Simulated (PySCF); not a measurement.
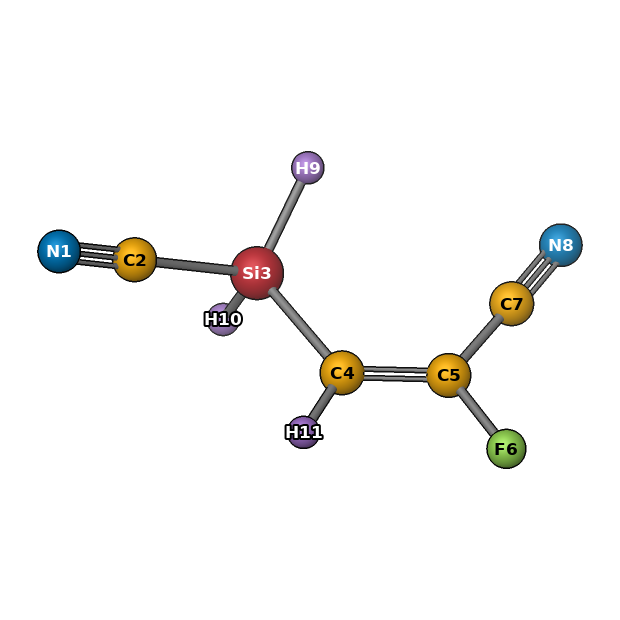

The geometry was computed by an optimisation with GFN2-xTB. No frequency run is at hand to confirm it as a minimum. Properties computed with B3LYP/pcJ-1 indirect spin-spin coupling, non-relativistic, gas phase (PySCF 2.14.0). Isotopes: 13C, 19F, 1H, 15N, 29Si.

Give the spin–spin coupling constants of these pairs, with the number of bonds between them: C2/Si3, Si3/C4, Si3/H10, C5/F6, Si3/C5, C4/F6, N1/H9, C4/N8, F6/H11, F6/N8.

| pair | bonds apart | J (Hz) |
| --- | --- | --- |
| C2, Si3 | 1 | −73.2 |
| Si3, C4 | 1 | −69.6 |
| Si3, H10 | 1 | −262.8 |
| C5, F6 | 1 | −350.8 |
| Si3, C5 | 2 | −10.9 |
| C4, F6 | 2 | 4.1 |
| N1, H9 | 3 | −1.1 |
| C4, N8 | 3 | −2.5 |
| F6, H11 | 3 | 17.7 |
| F6, N8 | 3 | 1.9 |

Density functionals are unreliable for couplings to fluorine, so those rows may be far off.

The geometry is semi-empirical. Around Si such bond lengths and angles can be off by a tenth of an ångström or more and by several degrees, and values that hang on the shape move with them.

The B3LYP/pcJ-1 indirect spin-spin coupling run behind this (11 atoms in its input) took 1.8 min of wall time on one thread of Arm Neoverse N1, with a peak memory of 1.1 GiB. The host was shared, so the time is rough.
